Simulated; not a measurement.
# Mn on the Cd site in CdTe: how the atoms around it move

Mn on the Cd site in CdTe, a crystal with space group F4̄3m: charge state −1, in a supercell of 54 atoms whose total spin moment was set to 4 μB. The atoms were relaxed with r²SCAN.

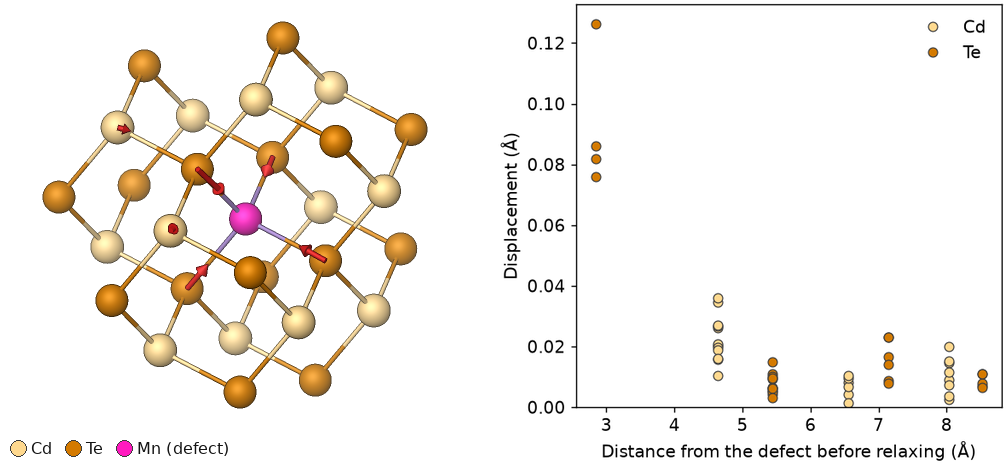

Left: the surroundings of the defect before relaxing, with arrows 12 times as long as the displacements. Right: how far each other atom moves.

The nearest neighbours of the Mn atom are four Te. Their distance from it shrinks from 2.84 to 2.75 Å on average. The largest displacement of another atom is 0.13 Å; beyond 7.0 Å, half the shortest distance between a defect and its periodic image, no atom moves by more than 0.03 Å.

Run time: 14 s on 1 × NVIDIA GB200 (shared by up to 2 runs) with 32 threads of Arm Neoverse V2, shared host (relaxation of atoms, r2SCAN, spin-polarised, MnCd26Te27, 54 atoms, charge -1, k-mesh 1×1×1, cutoff 500 eV).
